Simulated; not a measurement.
BSiNH$_{3}$ClO$_{2}$: single-point calculation

The run: single-point calculation of BSiNH$_{3}$ClO$_{2}$, SMILES N[Si]1(O)OB1Cl. Method and program: UKS PBE-d3bj/cc-pVTZ.

The geometry comes from this level: PBE0-D4/def2-TZVP.

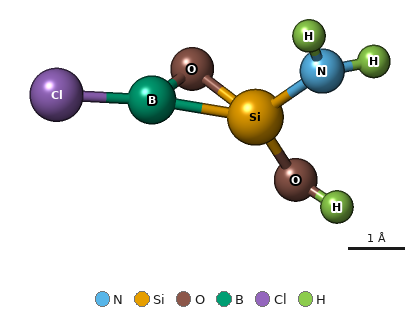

Fig. 1: The structure as given in the input (ball-and-stick view, seen at a tilt).

## Input file
```yaml
crystal:
  periodic: [false, false, false]
  atoms:
    - {symbol: N, position_ang: [0.434526, -1.168732, -0.925336]}
    - {symbol: Si, position_ang: [0.119844, 0.027620, 0.225042]}
    - {symbol: O, position_ang: [0.532825, -0.544101, 1.696497]}
    - {symbol: O, position_ang: [-1.447665, 0.727590, 0.354401]}
    - {symbol: B, position_ang: [-0.626994, 1.722061, -0.067372]}
    - {symbol: Cl, position_ang: [-0.999768, 3.376331, -0.421228]}
    - {symbol: H, position_ang: [0.392310, -0.970588, -1.910867]}
    - {symbol: H, position_ang: [0.348208, -2.151949, -0.724080]}
    - {symbol: H, position_ang: [1.335116, -1.064630, 1.755944]}
basis:
  gaussian: {orbitals: cc-pVTZ}
magnetization: {spin_polarized: true, initial_magnetization: 0}
hamiltonian: {xc: {name: PBE}, dispersion: d3bj}
smearing: {width: 0.1}
output: {forces: true}
```

Command:
```bash
dft run in.yaml --threads 4 --pin off --events-out ev --progress --plain --max-ram 10444MiB
```

## The program's output
```
Error: YAML parse error: error: line 17 column 1: unknown field `smearing`, expected one of crystal, accuracy, basis, kpoints, hamiltonian, magnetization, projection, total_charge, correlation, batch, efield, external_charges, scf, relax, neb, saddle, md, ramp, phonons, dielectric, real_time, elastic, magnetic_configurations, gw, evaluate, workflow, output, checkpoint, execution
  --> <input>:17:1
   |
15 | magnetization: {spin_polarized: true, initial_magnetization: 0}
16 | hamiltonian: {xc: {name: PBE}, dispersion: d3bj}
17 | smearing: {width: 0.1}
   | ^ unknown field `smearing`, expected one of crystal, accuracy, basis, kpoints, hamiltonian, magnetization, projection, total_charge, correlation, batch, efield, external_charges, scf, relax, neb, saddle, md, ramp, phonons, dielectric, real_time, elastic, magnetic_configurations, gw, evaluate, workflow, output, checkpoint, execution
18 | output: {forces: true}
   |
```

## Outcome

- outcome: refused by the program
- hardware: 4 threads of Arm Neoverse V1, 23 GiB of memory available, shared host

## What went wrong

The input was spoiled on purpose: key. The program refused the input: “YAML parse error: error: line 17 column 1: unknown field `smearing`, expected one of crystal, accuracy, basis, kpoints, hamiltonian, magnetization, projection, total_charge, correlation, batch, efield, external_charges, scf, relax, neb, saddle, md, ramp, phonons, dielectric, real_time, elastic, …”

Time and hardware: the run behind this (9 atoms in its input) lasted 0.05 s of wall time on 4 threads of Arm Neoverse V1. The machine was shared, and the program was a development build.
